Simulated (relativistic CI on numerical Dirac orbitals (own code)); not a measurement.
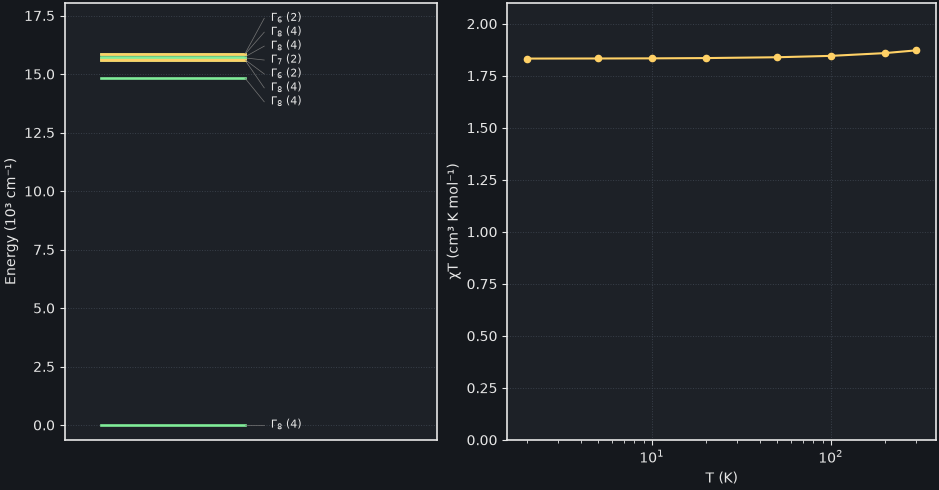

Crystal-field levels of V²⁺ (3d³) in a cubic field. Labels give the double-group representation and, in brackets, the degeneracy; the lowest 8 of 39 levels are drawn. Computed by Dirac CI, KLI exchange-only orbitals, Breit term, model QED, valence Slater integrals scaled by 0.85 (radial Dirac CI code). One open-shell configuration in a parametric field without covalency; powder susceptibility by Van Vleck's formula.

Question: Is the site octahedral or tetrahedral, and how large is 10Dq?

Answer: Octahedral, |10Dq| = 15,750 cm⁻¹. The free ion's lowest level is ⁴F₃/₂. The ground level is Γ₈, a quartet, with total spin S = 1.50 (from expectation values). The next level lies at 14,800 cm⁻¹ (Γ₈). The field lowers the ground state by 18,600 cm⁻¹ against the free ion. χT is 1.83 cm³ K mol⁻¹ at 2 K, 1.84 at 50 K and 1.87 at 300 K, an effective moment of 3.87 μB at room temperature.

Limits of the model: the configuration is the one typed, which at low charge need not be the free ion's ground configuration.
